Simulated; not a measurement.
# (BaO)2(NaCl)1 [001] superlattice, started as rocksalt type: a soft mode frozen in, part 2 of 3

Which phase does (BaO)2(NaCl)1 [001] superlattice, started as rocksalt type fall into along its unstable mode, and how much energy does it gain?

DFT PBEsol, scalar-relativistic, plane waves, PAW.

So far. Step 2 (Zone-centre response): Before it was imposed, the acoustic sum rule was missed by 2.1e-4 eV/Å² and the charge sum rule by 0.0065 e. Small misses are needed for a sound result but don't prove that mesh and cutoff are converged. The lowest optical mode is imaginary, 94.9i cm⁻¹, so the energy falls along it. Step 3 (The mode frozen in, largest atomic shift 0 Å): At this level the gap is 1.94 eV on the k-mesh of the self-consistent run, which can miss the band edges.

The structure was built from a prototype and need not be the compound's stable phase.

**4. The mode frozen in, largest atomic shift 0.6 Å**

The atoms are moved along the unstable eigenvector, the largest shift by 0.6 Å, with the cell fixed.

Input file input.yaml:

```yaml
crystal:
  lattice:
    - [2.7088263131, 2.7088263131, 0.0]
    - [-2.7088263131, 2.7088263131, 0.0]
    - [2.7088263131, 0.0, 9.1614302761]
  atoms:
    - { symbol: Ba, position: [0.9893180657, 0.0106819343, 0.0213638687] }
    - { symbol: Ba, position: [0.3412877583, 0.6587122417, 0.3174244834] }
    - { symbol: Cl, position: [0.1642087104, 0.8357912896, 0.6715825792] }
    - { symbol: Na, position: [0.6994126453, 0.3005873547, 0.6011747094] }
    - { symbol: O, position: [0.4741437294, 0.5258562706, 0.0517125412] }
    - { symbol: O, position: [0.8409930125, 0.1590069875, 0.3180139751] }
kpoints:
  mp_grid: { grid: [8, 8, 8] }
hamiltonian:
  xc: pbesol
scf:
  occupations: { method: gaussian, width: 0.02 }
output:
  forces: true
  stress: true
  eigenvalues: true
```

Launch:

```bash
dft run input.yaml --threads 8 --pin off --max-ram 14336MiB --backend cpu --events-out ev --progress --plain --runs-dir out
```

Numbers of over 12 decimals in the logs are rounded to 6 here.

The program printed:

```text
[...]
Crystal: 6 atoms, lattice volume = 134.448 Å³
Basis set: ecut = 420 eV, 2643 PW (Γ), exchange–correlation on 54×54×128 points (8 copies of the dense FFT grid, shifted against one another)
Bands: 30, of which v1, the nominal top of the filled ones, is band 24 counted from 1 (23 counted from 0)
Symmetry: 8 space group operations
[...]
k-points: 59 of 512 (time reversal used)
[...]
k-point 0: bands = [... 20 lower, 6.0405, 6.0405, 6.3405, 6.3405, 8.8082, 8.9969, 10.2528, 11.6641, ... 1 higher]
  k-point 1: bands = [... 20 lower, 6.0408, 6.0408, 6.3404, 6.3404, 8.8878, 8.9926, 10.2691, 11.4089, ... 1 higher]
  k-point 2: bands = [... 20 lower, 6.0414, 6.0414, 6.3403, 6.3403, 8.9825, 9.0873, 10.3092, 11.1004, ... 1 higher]
  k-point 58: bands = [... 20 lower, 6.1812, 6.1812, 6.6499, 6.6499, 9.6565, 9.6565, 10.9225, 11.4416, ... 1 higher]
[key lines of the parts left out:]
SCF converged after 8 iterations
Free energy (F): -15392.187468 eV
Fermi energy:    7.729905 eV
P = ⅓ Tr σ = 0.1274 GPa (1.274 kbar)
```

It took 2.9 s on 8 threads of Arm Neoverse V2, shared host; peak memory 0.58 GiB.

This step gave:

| Property | Result |
| --- | --- |
| pressure | 0.1274 GPa |
| gap on the k-mesh | 2.157 eV |
| energy from the undistorted cell | -17.99 meV/atom |

The energy, extrapolated to zero smearing, is -17.99 meV/atom against the undistorted cell.

The run ends at a pressure of 0.13 GPa, with forces up to 0.28 eV/Å.

**5. Energy along the mode, all amplitudes (two of the runs are shown above)**

An imaginary frequency means negative curvature, so the energy should fall and then rise again as anharmonic terms take over.

This step gave:

| Item | Value |
| --- | --- |
| depth at the lowest point sampled | 17.99 meV/atom |
| largest atomic shift at that point | 0.6 Å |

Energy from the parent against largest atomic shift:

```csv
largest atomic shift (Å),energy from the parent (meV/atom)
0.000,0
0.040,-0.115
0.080,-0.46
0.140,-1.39
0.220,-3.36
0.320,-6.79
0.450,-12.2
0.600,-18.0
```

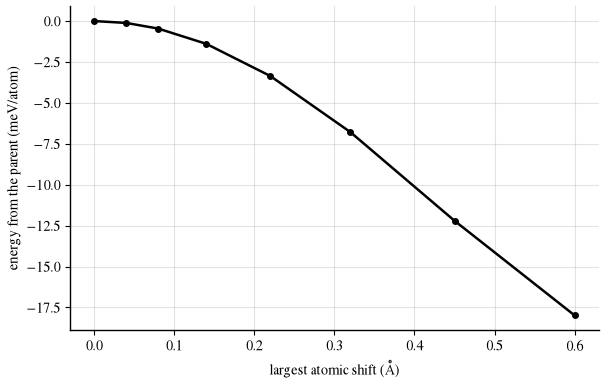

Energy from the parent against largest atomic shift.

Displacement at unit largest shift by atom:

```csv
atom,x (Å),y (Å),z (Å),size
Ba1,0.00,0.00,0.04,0.04
Ba2,0.00,0.00,0.04,0.04
Cl3,0.00,0.00,0.07,0.07
Na4,0.00,0.00,-1.00,1.00
O5,0.00,0.00,0.28,0.28
O6,0.00,0.00,0.28,0.28
```

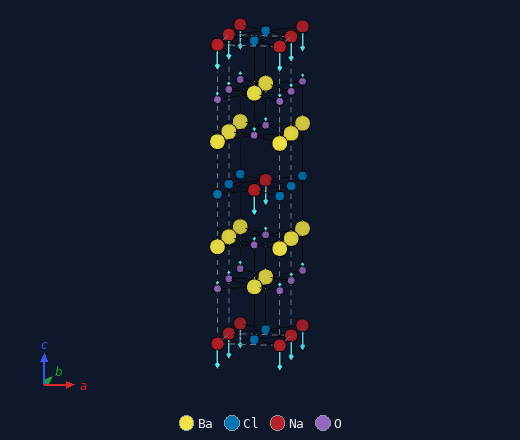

Displacement at unit largest shift as arrows, the longest 1 Å. 1×2×1 conventional cells are drawn. Some periodic images of atoms are drawn too.

The lowest of the steps tried is the last one, at 0.6 Å, 18.0 meV/atom below the parent; the bottom of the well need not coincide with a step.

**6. Relaxation from the frozen mode**

Starting from the lowest point found, all atoms and the cell are let go, so that strain and other modes of the same symmetry can join in.

Edit input.yaml of step 4 so:

```diff
@@ -17,3 +17,3 @@
 scf:
-  occupations: { method: gaussian, width: 0.02 }
+  occupations: { method: fixed }
 output:
@@ -22 +22,6 @@
   eigenvalues: true
+relax:
+  adjacent_minimum: "off"
+  f_tol: 0.002
+  max_steps: 120
+  cell: { stress_tol: 0.03 }
```

The program printed:

```text
[...]
Crystal: 6 atoms, lattice volume = 134.448 Å³
Basis set: ecut = 420 eV, 2643 PW (Γ), exchange–correlation on 54×54×128 points (8 copies of the dense FFT grid, shifted against one another)
Bands: 30, of which v1, the nominal top of the filled ones, is band 24 counted from 1 (23 counted from 0)
Symmetry: 8 space group operations
[...]
k-points: 59 of 512 (time reversal used)
[...]
SCF iter   1: F=—  HF=-15392.227580 eV  |F-HF|=—  |Δ(HF+E_count)|=         —  Δρ=1.19e-2  dr2=2.01e-1  ethr=1.77e-3  ⟨swp⟩=4.8  Hψ=7472  notcnv=0  defer=219
[...]
SCF iter   8: F=-15392.187468 eV  HF=-15392.187468 eV  |F-HF|=2.49e-8  |Δ(HF+E_count)|=   5.49e-7  Δρ=3.60e-6  dr2=2.48e-8  ethr=2.08e-10  ⟨swp⟩=13.0  Hψ=11321  notcnv=0
SCF 1 converged in 8 iterations: F = -15392.187468 eV  dr2 = 2.48e-8
[...]
relax step   1: F+E_penalty+E_count = -15392.18746782 eV  Δ(F+E_penalty+E_count) = +0.000e0 eV  max|allowed force component| = 2.776e-1 eV/Å  Δτ_max = 0.0000 Å  P = +0.127 GPa  Ω = 134.448 Å³  (8 SCF iters, dr2 threshold 1.00e-7 eV, accepted)
Crystal: 6 atoms, lattice volume = 135.160 Å³
Basis set: ecut = 420 eV, 2675 PW (Γ), exchange–correlation on 54×54×128 points (8 copies of the dense FFT grid, shifted against one another)
[...]
iter 1 solved again at ethr=3.76e-4 eV; its pass at ethr=3.10e-3 eV (dr2=1.81e-1 eV) is discarded
[...]
SCF iter   8: F=-15392.171086 eV  HF=-15392.171086 eV  |F-HF|=4.15e-8  |Δ(HF+E_count)|=   3.60e-7  Δρ=5.88e-6  dr2=5.96e-8  ethr=1.25e-9  ⟨swp⟩=13.0  Hψ=11276  notcnv=0
SCF 2 converged in 8 iterations: F = -15392.171086 eV  dr2 = 5.96e-8
relax step   2: F+E_penalty+E_count = -15392.17108575 eV  Δ(F+E_penalty+E_count) = +1.638e-2 eV  max|allowed force component| = 7.407e-1 eV/Å  Δτ_max = 0.1127 Å  P = -0.316 GPa  Ω = 135.160 Å³  energy of the carried Pulay correction = -8.491e-4 eV  (8 SCF iters, dr2 threshold 6.00e-7 eV, rejected (line search))
Crystal: 6 atoms, lattice volume = 134.353 Å³
Basis set: ecut = 420 eV, 2651 PW (Γ), exchange–correlation on 54×54×128 points (8 copies of the dense FFT grid, shifted against one another)
[...]
SCF iter  11: F=-15392.207003 eV  HF=-15392.207003 eV  |F-HF|=3.64e-12  |Δ(HF+E_count)|=  1.71e-10  Δρ=9.33e-8  dr2=1.24e-11  ethr=1.00e-12  ⟨swp⟩=14.2  Hψ=13248  notcnv=0
SCF 3 converged in 11 iterations: F = -15392.207003 eV  dr2 = 1.24e-11
relax step   3: F+E_penalty+E_count = -15392.20700323 eV  Δ(F+E_penalty+E_count) = -1.954e-2 eV  max|allowed force component| = 1.769e-1 eV/Å  Δτ_max = 0.0548 Å  P = +0.091 GPa  Ω = 134.353 Å³  energy of the carried Pulay correction = +1.144e-4 eV  (11 SCF iters, accepted)
[... from here on, the SCF cycles and remarks between the steps are left out ...]
relax step   4: F+E_penalty+E_count = -15392.21809907 eV  Δ(F+E_penalty+E_count) = -1.110e-2 eV  max|allowed force component| = 1.342e-1 eV/Å  Δτ_max = 0.0767 Å  P = +0.093 GPa  Ω = 134.357 Å³  energy of the carried Pulay correction = +1.092e-4 eV  (7 SCF iters, dr2 threshold 6.00e-7 eV, accepted)
relax step   5: F+E_penalty+E_count = -15392.21752300 eV  Δ(F+E_penalty+E_count) = +5.761e-4 eV  max|allowed force component| = 1.816e-1 eV/Å  Δτ_max = 0.0442 Å  P = -0.015 GPa  Ω = 134.396 Å³  energy of the carried Pulay correction = +6.225e-5 eV  (6 SCF iters, dr2 threshold 6.00e-7 eV, rejected (line search))
relax step   6: F+E_penalty+E_count = -15392.22194224 eV  Δ(F+E_penalty+E_count) = -3.843e-3 eV  max|allowed force component| = 5.463e-2 eV/Å  Δτ_max = 0.0216 Å  P = -0.013 GPa  Ω = 134.425 Å³  energy of the carried Pulay correction = +2.834e-5 eV  (11 SCF iters, accepted)
relax step   7: F+E_penalty+E_count = -15392.22348038 eV  Δ(F+E_penalty+E_count) = -1.538e-3 eV  max|allowed force component| = 1.348e-2 eV/Å  Δτ_max = 0.0177 Å  P = +0.012 GPa  Ω = 134.190 Å³  energy of the carried Pulay correction = +3.091e-4 eV  (7 SCF iters, dr2 threshold 1.87e-7 eV, accepted)
relax step   8: F+E_penalty+E_count = -15392.22353626 eV  Δ(F+E_penalty+E_count) = -5.588e-5 eV  max|allowed force component| = 3.767e-3 eV/Å  Δτ_max = 0.0051 Å  P = -0.002 GPa  Ω = 134.204 Å³  energy of the carried Pulay correction = +2.930e-4 eV  (6 SCF iters, dr2 threshold 1.14e-8 eV, accepted)
relax step   9: F+E_penalty+E_count = -15392.22355533 eV  Δ(F+E_penalty+E_count) = -1.907e-5 eV  max|allowed force component| = 3.265e-3 eV/Å  Δτ_max = 0.0013 Å  P = -0.003 GPa  Ω = 134.189 Å³  energy of the carried Pulay correction = +3.110e-4 eV  (7 SCF iters, dr2 threshold 8.87e-10 eV, accepted)
relax step  10: F+E_penalty+E_count = -15392.22355710 eV  Δ(F+E_penalty+E_count) = -1.772e-6 eV  max|allowed force component| = 4.658e-4 eV/Å  Δτ_max = 0.0005 Å  P = +0.002 GPa  Ω = 134.188 Å³  energy of the carried Pulay correction = +3.117e-4 eV  (6 SCF iters, dr2 threshold 6.66e-10 eV, accepted)
relax step  11: F+E_penalty+E_count = -15392.22352368 eV  Δ(F+E_penalty+E_count) = +3.342e-5 eV  max|allowed force component| = 4.011e-4 eV/Å  Δτ_max = 0.0000 Å  P = +0.001 GPa  Ω = 134.188 Å³  stress off target by 3.22e-2 GPa  SCF on the basis re-selected at this cell (its energy is not comparable with the rows above)  (7 SCF iters)
relax step  12: F+E_penalty+E_count = -15392.22349211 eV  Δ(F+E_penalty+E_count) = +3.156e-5 eV  max|allowed force component| = 4.057e-3 eV/Å  Δτ_max = 0.0019 Å  P = -0.005 GPa  Ω = 134.225 Å³  energy of the carried Pulay correction = -4.282e-5 eV  (6 SCF iters, dr2 threshold 2.59e-9 eV, accepted)
relax step  13: F+E_penalty+E_count = -15392.22352584 eV  Δ(F+E_penalty+E_count) = -3.372e-5 eV  max|allowed force component| = 1.046e-3 eV/Å  Δτ_max = 0.0008 Å  P = +0.004 GPa  Ω = 134.199 Å³  energy of the carried Pulay correction = -1.138e-5 eV  (6 SCF iters, dr2 threshold 1.03e-9 eV, accepted)
[...]
SCF iter   5: F=-15392.223537 eV  HF=-15392.223537 eV  |F-HF|=1.27e-11  |Δ(HF+E_count)|=  1.69e-10  Δρ=1.43e-7  dr2=1.29e-11  ethr=1.00e-12  ⟨swp⟩=14.3  Hψ=12427  notcnv=0
SCF 14 converged in 5 iterations: F = -15392.223537 eV  dr2 = 1.29e-11
relax step  14: F+E_penalty+E_count = -15392.22353724 eV  Δ(F+E_penalty+E_count) = -1.140e-5 eV  max|allowed force component| = 1.052e-3 eV/Å  Δτ_max = 0.0000 Å  P = +0.004 GPa  Ω = 134.199 Å³  stress off target by 5.81e-3 GPa  SCF on the basis re-selected at this cell (its energy is not comparable with the rows above)  (5 SCF iters)
basis re-selected at this cell: Δ(F+E_penalty+E_count) = -1.140e-5 eV, ΔP = +0.000 GPa vs the last step (what re-selecting the basis moved, of the pressure what is left beyond the Pulay correction that the steps carried, after the strain that the cell walked since its last selection, with what the two solves' SCF thresholds leave and, on support functions, any second-order correction that the steps lacked; it is no m [...]
SCF converged after 5 iterations
Free energy (F): -15392.223537 eV
[...]
Internal energy: -15392.223537 eV  (E = F + TS)
E sigma→0 (E₀):  -15392.223537 eV
Fermi energy:    6.720286 eV
[...]
--- Forces (eV/Å), atoms counted from 1 ---
  atom   1  Ba     0.00000000     0.00000000    -0.00018033
  atom   2  Ba    -0.00000000     0.00000000    -0.00038466
  atom   3  Cl     0.00000000     0.00000000    -0.00075294
  atom   4  Na     0.00000000     0.00000000    -0.00010903
  atom   5  O     -0.00000000    -0.00000000     0.00037401
  atom   6  O      0.00000000     0.00000000     0.00105204
  max |Σ_I F_I| component: 9.03e-7 eV/Å
--- Stress (GPa, compression-positive) ---
        0.005814      -0.000000       0.000000
       -0.000000       0.005814       0.000000
        0.000000      -0.000000       0.000735
  P = ⅓ Tr σ = 0.0041 GPa (0.041 kbar)
--- Band table (eV; the first three rows and the last of 59) ---
  k-point 0: bands = [... 20 lower, 5.9777, 5.9777, 6.3771, 6.3771, 8.9398, 8.9783, 10.1061, 11.7267, ... 2 higher]
  k-point 1: bands = [... 20 lower, 5.9782, 5.9782, 6.3770, 6.3770, 8.9746, 9.0197, 10.1180, 11.4568, ... 2 higher]
  k-point 2: bands = [... 20 lower, 5.9789, 5.9789, 6.3768, 6.3768, 8.9659, 9.2254, 10.1471, 11.1333, ... 2 higher]
  k-point 58: bands = [... 20 lower, 6.0857, 6.0857, 6.7174, 6.7174, 9.6335, 9.6335, 11.0897, 11.4088, ... 2 higher]
--- Relaxed structure (12 steps of the walk, 10 accepted, 2 SCFs on fresh bases) ---
  F+E_penalty+E_count = -15392.22353724 eV   max|allowed force component| = 1.052e-3 eV/Å   (the final SCF, on the basis selected at the relaxed cell)
  cell:  # Å, volume = 134.1993 Å³
    - [2.686677, 2.686677, 0]
    - [-2.686677, 2.686677, 0]
    - [2.686677, 0, 9.295855]
  atoms:
    - { symbol: Ba, position: [0.991679, 0.00832089, 0.016642] }
    - { symbol: Ba, position: [0.339583, 0.660417, 0.320834] }
    - { symbol: Cl, position: [0.164455, 0.835545, 0.671089] }
    - { symbol: Na, position: [0.706033, 0.293967, 0.587935] }
    - { symbol: O, position: [0.474222, 0.525778, 0.051555] }
    - { symbol: O, position: [0.833391, 0.166609, 0.333218] }
```

Run time: 45 s. Hardware: 8 threads; peak memory 0.66 GiB; 5.6 min of CPU time.

Relaxation path:

```csv
step,energy less that of the first step (eV),largest force component (eV/Å),pressure (GPa),volume (Å³)
1,0.0000,0.2776,0.13,134.45
2,0.0164,0.7407,-0.32,135.16
3,-0.0195,0.1769,0.09,134.35
4,-0.0306,0.1342,0.09,134.36
5,-0.0301,0.1816,-0.01,134.40
6,-0.0345,0.0546,-0.01,134.42
7,-0.0360,0.0135,0.01,134.19
8,-0.0361,0.0038,0.00,134.20
9,-0.0361,0.0033,0.00,134.19
10,-0.0361,0.0005,0.00,134.19
11*,-0.0361,0.0004,0.00,134.19
12,-0.0360,0.0041,0.00,134.23
13,-0.0361,0.0010,0.00,134.20
14*,-0.0361,0.0011,0.00,134.20
```

Relaxation steps marked * repeat the geometry before them on a plane-wave basis chosen anew for their cell, so energy and pressure can jump there. Relaxation steps 2, 5 were tried and not accepted.

The run keeps the 8 symmetry operations that it works with, so distortions that break them were not tested.

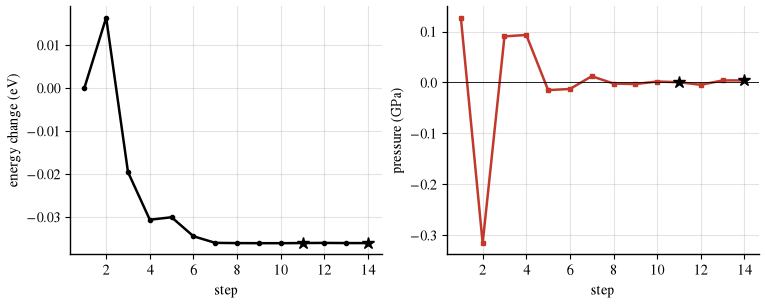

Energy and pressure along the relaxation. Stars mark steps on a basis chosen anew.

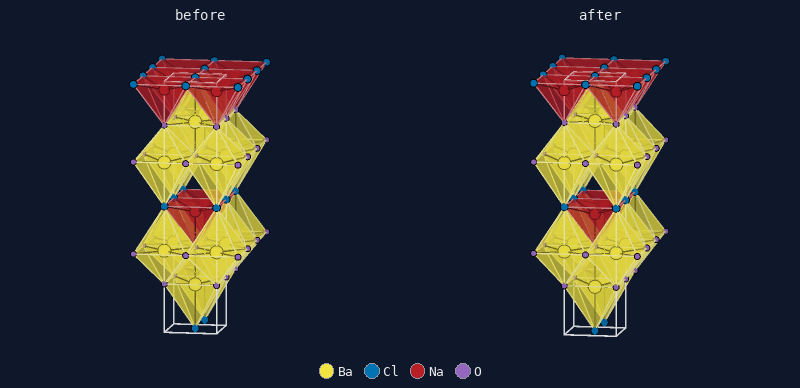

The structure before and after the relaxation, drawn at the same scale.

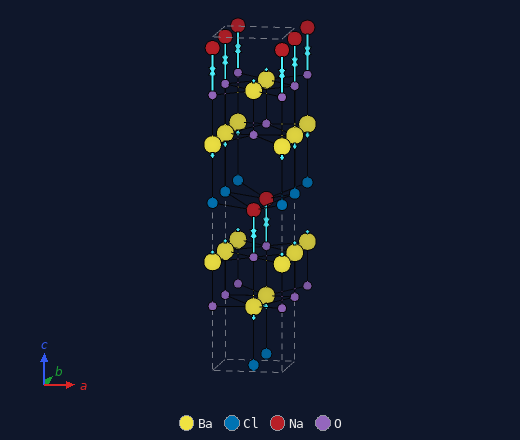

Displacements in the relaxation, exaggerated, measured against the changing cell; the longest in the cell stands for 0.14 Å. 1×2×1 conventional cells are drawn. Some periodic images of atoms are drawn too.

```csv
"conventional cell, symmetrised",before,after,change
a (Å),3.831,3.800,-0.8 %
b (Å),3.831,3.800,-0.8 %
c (Å),18.323,18.592,+1.5 %
volume (Å³/atom),22.41,22.37,-0.2 %
```

The atoms that moved most (Å, as changes of fractional coordinates times the final cell):

```csv
atom,dx,dy,dz,length
O6,0.000,0.000,0.141,0.141
Na4,0.000,0.000,-0.123,0.123
Ba1,0.000,0.000,-0.044,0.044
Ba2,0.000,0.000,0.032,0.032
```

The relaxed structure:

```xyz
6
Lattice="2.6867 2.6867 0.0000 -2.6867 2.6867 0.0000 2.6867 0.0000 9.2959" Properties=species:S:1:pos:R:3 pbc="T T T"
Ba    2.6867    2.6867    0.1547
Ba    0.0000    2.6867    2.9824
Cl    0.0000    2.6867    6.2383
Na    2.6867    2.6867    5.4654
O     0.0000    2.6867    0.4792
O     2.6867    2.6867    3.0975
```

This step gave:

```yaml
pressure: 0.004121 GPa
gap_on_the_k_mesh: 2.220 eV
volume_per_atom: 22.37 Å³
```

The distorted start has space group I4mm; the relaxation ends in I4mm.

**7. The new phase in its own primitive cell**

The relaxed structure is symmetrised, reduced to its primitive cell and relaxed tightly, as its phonons need.

Input file input.yaml:

```yaml
crystal:
  lattice:
    - [-1.8997673421, 1.8997673421, 9.2958545602]
    - [1.8997673421, -1.8997673421, 9.2958545602]
    - [1.8997673421, 1.8997673421, -9.2958545602]
  atoms:
    - { symbol: Ba, position: [0.0083208942, 0.0083208942, 0.0] }
    - { symbol: Ba, position: [0.6604167626, 0.6604167626, 0.0] }
    - { symbol: Cl, position: [0.8355446113, 0.8355446113, 0.0] }
    - { symbol: Na, position: [0.2939672939, 0.2939672939, 0.0] }
    - { symbol: O, position: [0.525777542, 0.525777542, 0.0] }
    - { symbol: O, position: [0.1666089744, 0.1666089744, 0.0] }
kpoints:
  mp_grid: { grid: [8, 8, 8] }
hamiltonian:
  xc: pbesol
scf:
  occupations: { method: fixed }
output:
  forces: true
  stress: true
  eigenvalues: true
relax:
  adjacent_minimum: "off"
  f_tol: 0.001
  max_steps: 60
  cell: { stress_tol: 0.01 }
```

The program printed:

```text
[...]
cell:  # Å, volume = 134.2114 Å³
    - [-1.899811, 1.899811, 9.296272]
    - [1.899811, -1.899811, 9.296272]
    - [1.899811, 1.899811, -9.296272]
  atoms:
    - { symbol: Ba, position: [0.00832152, 0.00832152, 0] }
    - { symbol: Ba, position: [0.660412, 0.660412, 0] }
    - { symbol: Cl, position: [0.835533, 0.835533, 0] }
    - { symbol: Na, position: [0.293967, 0.293967, 0] }
    - { symbol: O, position: [0.525778, 0.525778, 0] }
    - { symbol: O, position: [0.166625, 0.166625, 0] }
[key lines of the parts left out:]
SCF converged after 6 iterations
Free energy (F): -15392.223540 eV
Fermi energy:    6.719379 eV
P = ⅓ Tr σ = 0.0002 GPa (0.002 kbar)
```

The job ended after 13 s (8 threads; peak memory 0.64 GiB).

Little changed from the start: no atom moved by 0.005 Å and no cell edge by 0.1 %.

Numbers from this step:

| Property | Result |
| --- | --- |
| pressure | 2.13e-4 GPa |
| direct gap on mesh | 2.563 eV |

The largest force component left is 0.85 meV/Å and the pressure is 0.000 GPa, within the tolerances set. The cell now holds 22.37 Å³/atom.

(Continued in part 3 of 3.)

[Logs are printed without paths, hosts, clocks, repeated set-up lines and the standing remarks that a program may print on its own settings, such as how far it seeks lower states.]

[Hosts, paths, dates, database ids (printed as entryN), source tags and the programs' standing remarks are cut or masked in the printed files.]
